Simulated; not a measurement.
# Al(100) / 5 layers LiF / Al(100) under bias, part 2 of 2

Aim: the current through Al(100) / 5 layers LiF / Al(100) against voltage, with the density solved under bias.

unnamed code; plane-wave DFT, PBE+D3(BJ), PAW files; relaxation of a short slab with its lowest layers held (the session's first sound run).

So far. Step 2 (Relaxing the junction's middle): The largest force component on a free atom ends at 0.0059 eV/Å, under the tolerance of 0.03, after 4 steps.

**3. Current against voltage**

This step: plane-wave DFT, PBE, PAW files; density and current solved under bias between two reservoirs (Landauer), middle relaxed in a short slab, bulk layers laid on.

System of this step: Al(100) / 5 layers LiF / Al(100). The cell holds 35 atoms: 25 Al, 5 F and 5 Li. Cell: a = 2.862 Å, b = 2.862 Å, c = 74.302 Å, α = 90.0°, β = 90.0°, γ = 90.0°. It derives from LiF and Al. Regions: left lead, 13 atoms (13 Al); barrier, 10 atoms (5 F and 5 Li); right lead, 12 atoms (12 Al). Vacuum lies along c.

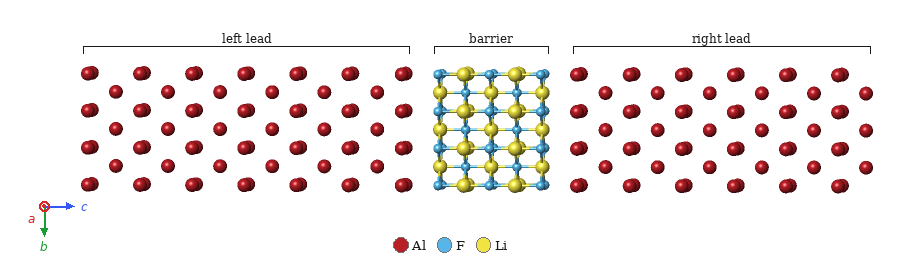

The cell of this step (aluminium red, fluorine blue, lithium yellow). 1×3×1 cells are drawn. Some periodic images of atoms are drawn too.

input.yaml reads:

```yaml
crystal:
  lattice:
    - [2.862347037, 0.0, 0.0]
    - [0.0, 2.862347037, 0.0]
    - [0.0, 0.0, 74.3020207411]
  atoms:
    - { symbol: Al, position: [0.0, 0.0, 0.0942100892] }
    - { symbol: Al, position: [0.5, 0.5, 0.1214500617] }
    - { symbol: Al, position: [0.0, 0.0, 0.1486900341] }
    - { symbol: Al, position: [0.5, 0.5, 0.1759300066] }
    - { symbol: Al, position: [0.0, 0.0, 0.2031699791] }
    - { symbol: Al, position: [0.5, 0.5, 0.2304099516] }
    - { symbol: Al, position: [0.0, 0.0, 0.257649924] }
    - { symbol: Al, position: [0.5, 0.5, 0.2848898965] }
    - { symbol: Al, position: [0.0, 0.0, 0.312129869] }
    - { symbol: Al, position: [0.5, 0.5, 0.3393698415] }
    - { symbol: Al, position: [0.0, 0.0, 0.3666098139] }
    - { symbol: Al, position: [0.5, 0.5, 0.3947215992] }
    - { symbol: Al, position: [0.0, 0.0, 0.4223373191] }
    - { symbol: F, position: [0.0, 0.0, 0.4602972169] }
    - { symbol: Li, position: [0.5, 0.5, 0.4605574229] }
    - { symbol: F, position: [0.5, 0.5, 0.4872091542] }
    - { symbol: Li, position: [0.0, 0.0, 0.4872033476] }
    - { symbol: F, position: [0.0, 0.0, 0.5139689393] }
    - { symbol: Li, position: [0.5, 0.5, 0.5139687613] }
    - { symbol: F, position: [0.5, 0.5, 0.5407291251] }
    - { symbol: Li, position: [0.0, 0.0, 0.5407340897] }
    - { symbol: F, position: [0.0, 0.0, 0.5676407701] }
    - { symbol: Li, position: [0.5, 0.5, 0.5673824241] }
    - { symbol: Al, position: [0.0, 0.0, 0.6055858816] }
    - { symbol: Al, position: [0.5, 0.5, 0.6333901861] }
    - { symbol: Al, position: [0.0, 0.0, 0.6606301585] }
    - { symbol: Al, position: [0.5, 0.5, 0.687870131] }
    - { symbol: Al, position: [0.0, 0.0, 0.7151101035] }
    - { symbol: Al, position: [0.5, 0.5, 0.742350076] }
    - { symbol: Al, position: [0.0, 0.0, 0.7695900484] }
    - { symbol: Al, position: [0.5, 0.5, 0.7968300209] }
    - { symbol: Al, position: [0.0, 0.0, 0.8240699934] }
    - { symbol: Al, position: [0.5, 0.5, 0.8513099659] }
    - { symbol: Al, position: [0.0, 0.0, 0.8785499383] }
    - { symbol: Al, position: [0.5, 0.5, 0.9057899108] }
kpoints:
  mp_grid: { grid: [7, 7, 1] }
hamiltonian:
  xc: pbe
scf:
  occupations: { method: fermi_dirac, width: 0.1 }
  max_iter: 80
output:
  current_voltage:
    leads: [[4, 6], [29, 31]]
    bias: [0.25, 0.5, 1.0]
    kmesh: [18, 18]
    de: 0.036
    electrode_ends: [12, 23]
  write_potential: true
  write_density: true
  volumetric_format: npy
  elf: true
```

The run is started by

```
dft run input.yaml --threads 8 --pin off --max-ram 14336MiB --backend cpu --events-out ev --progress --plain --runs-dir out
```

Numbers of over 12 decimals in the logs are rounded to 6 here.

The log of the run:

```text
[...]
Crystal: 35 atoms, lattice volume = 608.759 Å³
Basis set: ecut = 420 eV, 11917 PW (Γ)
Bands: 98, of which v1, the nominal top of the filled ones, is band 63 counted from 1 (62 counted from 0)
Symmetry: 8 space group operations
[...]
k-points: 10 of 49
[...]
SCF iter   1: F=—  HF=-18516.719498 eV  |F-HF|=—  |Δ(HF+E_count)|=         —  Δρ=2.55e-3  dr2=3.56e0  ethr=1.77e-3  ⟨swp⟩=9.6  Hψ=5851  notcnv=0  defer=58
[...]
SCF iter   8: F=-18516.652825 eV  HF=-18516.652825 eV  |F-HF|=1.46e-8  |Δ(HF+E_count)|=   7.92e-9  Δρ=2.50e-6  dr2=4.51e-8  ethr=8.00e-11  ⟨swp⟩=19.7  Hψ=4982  notcnv=0
SCF 1 converged in 8 iterations: F = -18516.652825 eV  dr2 = 4.51e-8
[...]
bias +0 V, iteration  1: dr2 9.25e-2 eV, mean Fermi level 5.4168 eV
bias +0 V, iteration  2: dr2 5.26e-4 eV, mean Fermi level 5.4123 eV
bias +0 V, iteration  3: dr2 7.92e-5 eV, mean Fermi level 5.4119 eV
bias +0 V, iteration  4: dr2 5.00e-6 eV, mean Fermi level 5.4118 eV
bias +0 V, iteration  5: dr2 1.73e-6 eV, mean Fermi level 5.4116 eV
bias +0 V, iteration  6: dr2 6.56e-8 eV, mean Fermi level 5.4116 eV
bias +0.25 V, iteration  1: dr2 3.40e1 eV, mean Fermi level 5.4023 eV
bias +0.25 V, iteration  2: dr2 5.26e0 eV, mean Fermi level 5.4067 eV
bias +0.25 V, iteration  3: dr2 5.59e-3 eV, mean Fermi level 5.4083 eV
bias +0.25 V, iteration  4: dr2 1.42e-4 eV, mean Fermi level 5.4079 eV
bias +0.25 V, iteration  5: dr2 3.54e-6 eV, mean Fermi level 5.4081 eV
bias +0.25 V, iteration  6: dr2 1.19e-6 eV, mean Fermi level 5.4079 eV
bias +0.25 V, iteration  7: dr2 2.44e-7 eV, mean Fermi level 5.4079 eV
bias +0.25 V, iteration  8: dr2 4.27e-8 eV, mean Fermi level 5.4079 eV
bias +0.5 V, iteration  1: dr2 5.23e-6 eV, mean Fermi level 5.4043 eV
bias +0.5 V, iteration  2: dr2 6.42e-7 eV, mean Fermi level 5.4045 eV
bias +0.5 V, iteration  3: dr2 1.67e-7 eV, mean Fermi level 5.4047 eV
bias +0.5 V, iteration  4: dr2 6.27e-8 eV, mean Fermi level 5.4047 eV
bias +1 V, iteration  1: dr2 8.05e-5 eV, mean Fermi level 5.3977 eV
bias +1 V, iteration  2: dr2 8.39e-6 eV, mean Fermi level 5.3984 eV
bias +1 V, iteration  3: dr2 3.27e-6 eV, mean Fermi level 5.3988 eV
bias +1 V, iteration  4: dr2 9.87e-8 eV, mean Fermi level 5.3989 eV
transmission: 256 of 2530 steps passed
transmission: 506 of 2530 steps passed
[...]
transmission: 2530 of 2530 steps passed
[...]
SCF converged after 8 iterations
Free energy (F): -18516.652825 eV
[...]
Internal energy: -18516.345030 eV  (E = F + TS)
E sigma→0 (E₀):  -18516.498927 eV
Entropy (-TS):   -0.307794 eV (-8.794 meV/atom)
Fermi energy:    5.422449 eV
[...]
--- Band table (eV; the first three rows and the last of 10) ---
  k-point 0: bands = [... 59 lower, 8.6871, 9.2823, 9.5590, 10.0523, 10.1878, 10.6179, 10.6695, 10.6853, ... 31 higher]
  k-point 1: bands = [... 59 lower, 7.2210, 7.3112, 7.3885, 7.6689, 7.7433, 7.8292, 7.9047, 8.1586, ... 31 higher]
  k-point 2: bands = [... 59 lower, 4.3138, 4.4754, 4.6441, 4.9649, 5.2253, 5.5542, 5.9106, 6.1489, ... 31 higher]
  k-point 9: bands = [... 59 lower, 4.6231, 4.8116, 4.8471, 4.9186, 5.2679, 5.2711, 5.3109, 5.4640, ... 31 higher]
--- Current–voltage curve ---
  leads      : [4, 6] from 7.00 to 27.24 and [29, 31] from 47.06 to 67.30 Å, reservoirs outside 19.88 and 54.42
  electrodes : end at 31.38 and 45.00 Å
  density    : 150 bands, filled at a thermal energy of 1.000e-1 eV; current at 300 K
  bias (V)   current (A)   every other point   every other energy   edges, levels   drop (V)   electrons moved   misfit (meV)   iterations
        +0      0.0000e0            0.0000e0             0.0000e0        0.0000e0     +0.000            0.00e0           27.0   6
     +0.25    2.0539e-12          1.8765e-12           2.0945e-12      4.7180e-16     +0.248           1.02e-3           28.0   8
      +0.5    5.2203e-12          4.0934e-12           5.2211e-12      1.6422e-13     +0.496           2.05e-3           28.8   4
        +1    1.2983e-11          1.7379e-11           1.2983e-11      6.1761e-14     +0.993           4.10e-3           30.3   4
  At 0 V the conductance is 2.9441e-10 S, 3.5934e9 S/m².
```

Elapsed: 3.8 min, on 8 threads of Arm Neoverse V2, shared host; peak memory 3.7 GiB.

Reading the cycles: dr2 is the Hartree energy of the density residual (eV), the measure of convergence; HF is the Harris–Foulkes estimate of the energy, which meets the free energy F at convergence.

This run has no spin polarisation although its electron count is odd.

Numbers from this step:

```
free energy                               : -18516.6528 eV
energy at zero smearing                   : -18516.4989 eV
Fermi energy                              : 5.422 eV
conductance at 0 V                        : 3.59e9 S/m²
conductance at 0 V per cell               : 3.80e-6 G₀
current at 0.25 V                         : 2.05e-12 A
voltage drop at 0.25 V                    : 0.2480 V
current at 0.5 V                          : 5.22e-12 A
voltage drop at 0.5 V                     : 0.4960 V
current at 1 V                            : 1.30e-11 A
voltage drop at 1 V                       : 0.9926 V
cell area                                 : 8.193 Å²
I/V at the lowest positive bias, per cell : 1.06e-7 G₀
```

Cell area 8.193 Å². Table of current through one cell, I by bias:

```
bias (V)  current through one cell, I (pA)
   0.000                                 0
   0.250                              2.05
   0.500                              5.22
   1.000                              13.0
```

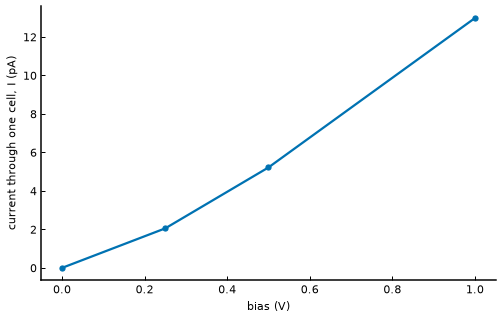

Current through one cell, I, plotted against bias.

Curves for up to five of the biases; the window between the two Fermi levels is ±V/2. The transmission per spin, zone mean by energy, zero at the mean Fermi level; read off at these points:

```
energy (eV)     0 V  0.25 V   0.5 V     1 V
     -0.792       -       -       -  8.4e-8
     -0.648       -       -       -  4.1e-7
     -0.504       -       -  8.4e-8  1.0e-7
     -0.360       -  8.5e-8  3.4e-7  7.5e-8
     -0.216  1.0e-7  3.7e-7  1.5e-7  8.6e-8
     -0.108  3.4e-5  1.0e-7  7.6e-8  6.0e-8
     -0.072  2.0e-7  2.8e-7  7.4e-8  6.0e-8
      0.000  3.5e-6  8.7e-8  7.8e-8  6.6e-8
      0.036  1.5e-5  7.8e-8  1.0e-7  1.1e-7
      0.072  3.3e-7  7.9e-8  1.9e-7  1.0e-7
      0.216  9.5e-8  8.4e-8  6.8e-8  7.8e-8
      0.360       -  7.6e-8  1.0e-6  7.1e-8
      0.504       -       -  8.0e-8  5.9e-8
      0.648       -       -       -  5.9e-8
      0.792       -       -       -  5.7e-8
```

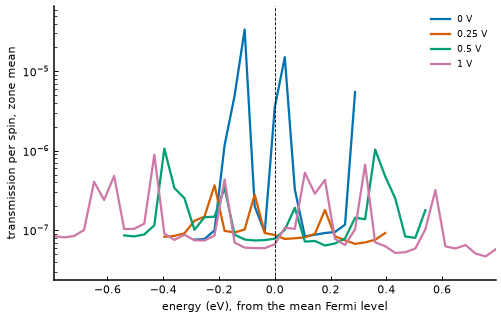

Transmission per spin, zone mean against energy.

Open channels of the leads at 0 V, zone mean against energy, zero at the Fermi level:

```
energy (eV)  channels left  channels right
     -0.288           1.53            1.53
     -0.252           1.53            1.53
     -0.216           1.56            1.56
     -0.180           1.55            1.55
     -0.144           1.58            1.58
     -0.108           1.58            1.58
     -0.072           1.56            1.56
     -0.036           1.68            1.68
      0.000           1.71            1.73
      0.036           1.73            1.73
      0.072           1.69            1.69
      0.108           1.71            1.71
      0.144           1.69            1.71
      0.180           1.68            1.68
      0.216           1.70            1.75
      0.252           1.77            1.77
      0.288           1.80            1.80
```

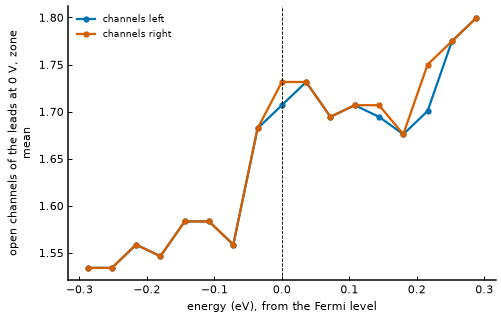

Open channels of the leads at 0 V, zone mean against energy.

The Hartree potential energy less that at 0 V, planar mean by z:

```
z (Å)  0.25 V (eV)  0.5 V (eV)  1 V (eV)
    0     -0.00364     -0.0104   -0.0287
    5        0.110       0.220     0.440
   10        0.121       0.243     0.487
   15        0.121       0.243     0.488
   20        0.121       0.243     0.487
   25        0.121       0.243     0.487
   30        0.122       0.244     0.488
   35       0.0697       0.140     0.281
   40      -0.0456     -0.0908    -0.180
   45       -0.129      -0.257    -0.513
   50       -0.129      -0.257    -0.512
   55       -0.126      -0.251    -0.501
   60       -0.129      -0.258    -0.515
   65       -0.127      -0.255    -0.509
   70       -0.102      -0.208    -0.430
```

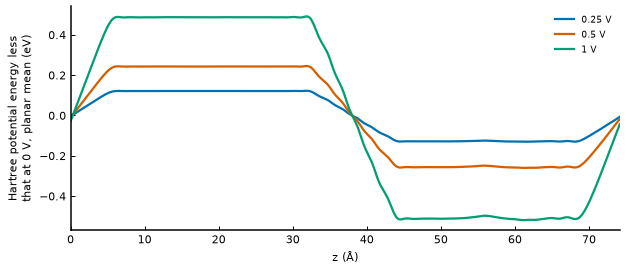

Hartree potential energy less that at 0 V, planar mean against z.

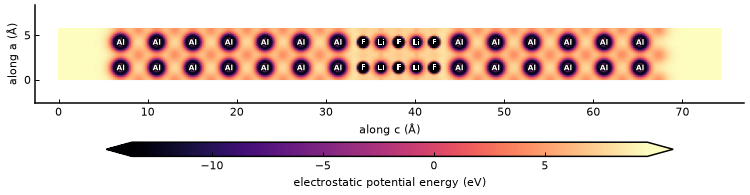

Electrostatic potential energy in the ca plane at fractional y = 0.000, with atoms of Al and F and Li within 0.2 Å of it. With pseudopotentials it is smooth inside the atoms' cores, unlike the true potential. The map starts off the cell's origin, so that atoms lie inside it.

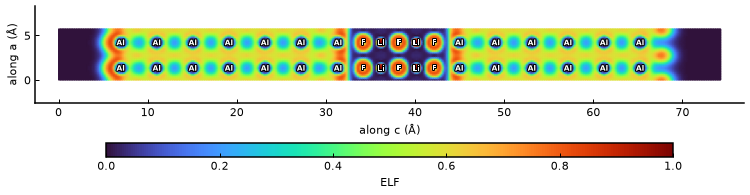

ELF in the ca plane at fractional y = 0.000, with atoms of Al and F and Li within 0.2 Å of it. It is the smooth field of the valence electrons, not physical close to the nuclei. The map starts off the cell's origin, so that atoms lie inside it.

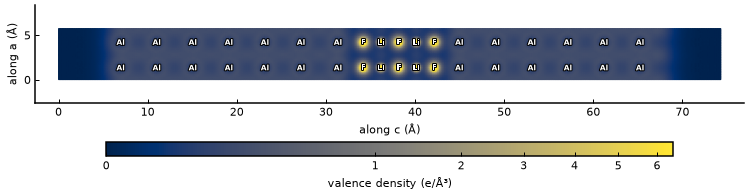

Valence density in the ca plane at fractional y = 0.000, with atoms of Al and F and Li within 0.2 Å of it. It is the smooth field of the valence electrons, not physical close to the nuclei. The map starts off the cell's origin, so that atoms lie inside it. The colour scale is stretched toward low values.

The biased cycles converged, and the potential of a lead differs from one period to the next by at most 30 meV, within some hundredths of an eV as wanted.

By hand: at 1 V the transmission averages 1.8e-7 per spin between −V/2 and V/2, so I ≈ G0 T V = 7.748×10⁻⁵ S × 1.8e-7 × 1 V = 1.4e-11 A, against 1.3e-11 A from the program's sum.

**4. Slope of the curve**

This step: plane-wave DFT, PBE, PAW files; density and current solved under bias between two reservoirs (Landauer), differences of the sweep.

The dI/dV by differences by bias:

```
bias (V)  dI/dV by differences (G0 a cell)
   0.125                            1.1e-7
   0.375                            1.6e-7
   0.750                            2.0e-7
```

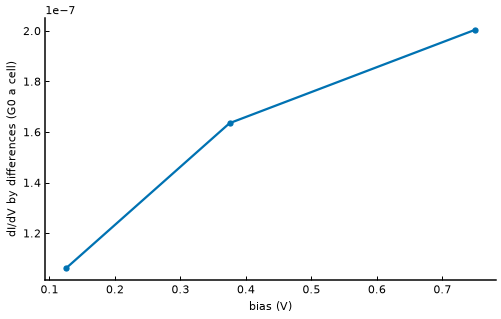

dI/dV by differences against bias.

**5. Summary of results**

| Item | Value |
| --- | --- |
| conductance at 0 V | 3.6e9 S/m² |
| current density at 0.25 V | 25068600 A/m² |
| current density at 0.5 V | 63715800 A/m² |
| current density at 1 V | 1.58e8 A/m² |
| voltage drop at 1 V | 0.993 V |

The junction passes 1.6e8 A/m² at 1 V and has a conductance of 3.6e9 S/m² at 0 V. With 3.8e-6 G0 per surface cell the junction is in the tunnelling regime. 99.3 % of the bias falls between the cuts in the two leads at 1 V, the rest at the reservoirs. I/V changes by a factor of 1.6 from 0.25 to 1 V: the curve is superlinear. The conductance at 0 V is 36 times I/V at 0.25 V: the 0 V transmission averaged over ±0.125 eV is 7.6e-6; the step from there to 1.1e-7 is the change of the transmission under bias. Inside the window of the last bias the transmission varies by a factor of 17, so the current hangs on where the levels lie against the Fermi energies. On every other k-point the current differs by up to 34 % (at 1 V), so the mesh isn't converged. A semilocal functional makes the barrier's gap too small, which is expected to leave the current too high. The LiF is strained by 0.55 % in plane.

[Logs are printed without paths, hosts, clocks, repeated set-up lines and the standing remarks that a program may print on its own settings, such as how far it seeks lower states.]

[Hosts, paths, dates, database ids (printed as entryN), source tags and the programs' standing remarks are cut or masked in the printed files.]
